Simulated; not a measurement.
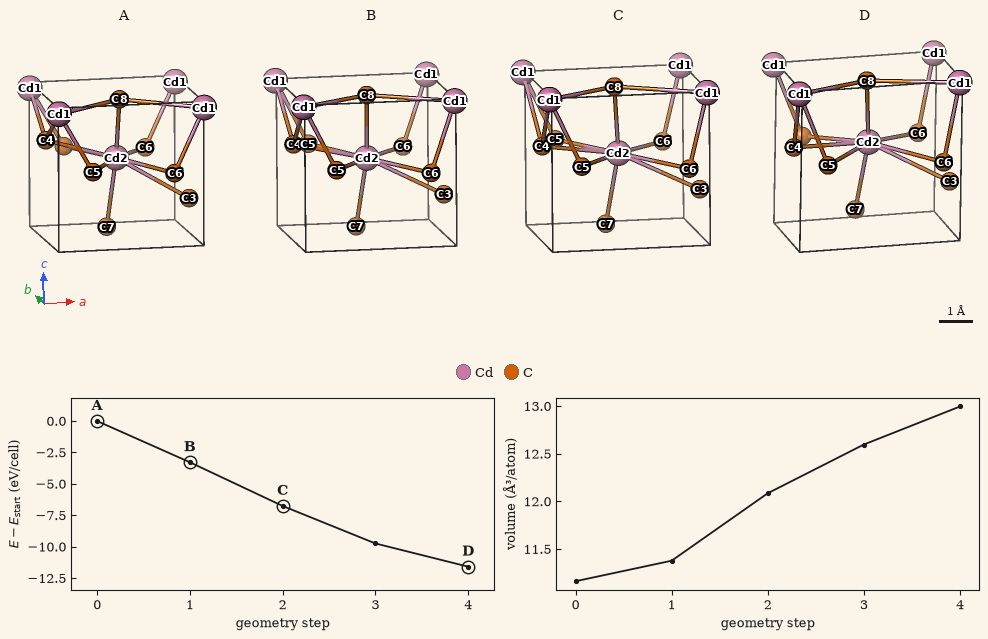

Frames of a relaxation of a crystal of CdC3 (built on the A15_223 type) (coarse preliminary run), marked on the history of the run. Style: ball-and-stick. Shown: the cell of the calculation, slightly off an axis.

Case: A15 type (Pm-3n, No. 223); cell x1, atoms moved at random (sigma 0.1 Å) and cell strained at random (1.5 %), then relaxed without symmetry.

All numbers below come from DFT PBE, scalar-relativistic, plane waves, PAW. (plane-wave cutoff 420 eV; k-point mesh 6 × 6 × 6; occupations gaussian; smearing width 0.1 eV; no spin polarisation; cell and atoms relaxed; force threshold 0.015 eV/Å; at most 120 steps)

### Describe the path.

The run was cut off at its time limit before the relaxation converged, so the last structure is only a point on the way. The energy falls by 11.583 eV per cell of the calculation in 4 geometry steps. Largest force component: 3.4 eV/Å at the start, 5.3 eV/Å at the end. The pressure goes from 1.12 to −6.93 GPa. The largest move relative to the cell is that of C4, 0.63 Å roughly along [0 −1 −2]. By element the largest moves are C 0.63 Å, Cd 0.34 Å. The volume changes by +16.4 %, with a 4.503 → 4.981 Å (+10.6 %), b 4.477 → 4.279 Å (−4.4 %), c 4.430 → 4.902 Å (+10.7 %), α 89.2° → 85.8°, β 89.6° → 86.7°, γ 89.3° → 87.7°. Near-neighbour distances that change, for instance: C7–C8 2.153 → 1.394 Å, C4–C6 2.509 → 1.898 Å, C4–C5 2.460 → 1.863 Å, C3–C6 2.461 → 1.870 Å. New bonds form: C3–C4 (1.96 → 1.39 Å), C5–C6 (1.98 → 1.40 Å), C7–C8 (2.15 → 1.39 Å). Bond angles that change, for instance: Cd1–C7–Cd1 134.4° → 163.8°, C4–Cd2–C5 120.5° → 140.8°, Cd1–C6–Cd1 134.5° → 154.8°. The space group stays P1 (No. 1). The run took 4.1 min on 1 thread of Arm Neoverse V1, with other jobs on the host, peak memory 0.53 GiB. From step 0 to 1: C6 moves most (0.20 Å), volume +1.9 %, energy −3.278 eV per cell of the calculation. From step 1 to 2: C4 moves most (0.21 Å), volume +6.2 %, energy −3.477 eV per cell of the calculation. From step 2 to 4: C7 moves most (0.40 Å), volume +7.5 %, energy −4.828 eV per cell of the calculation.

```tsv
step	E − E(0), meV/atom	largest force component, eV/Å	pressure, GPa	volume, Å³/atom
0	0.00	3.3950	1.12	11.163
1	-409.72	5.0464	-4.91	11.378
2	-844.30	5.2891	-8.99	12.086
3	-1217.06	7.6762	-8.75	12.598
4	-1447.85	5.2986	-6.93	12.997
```
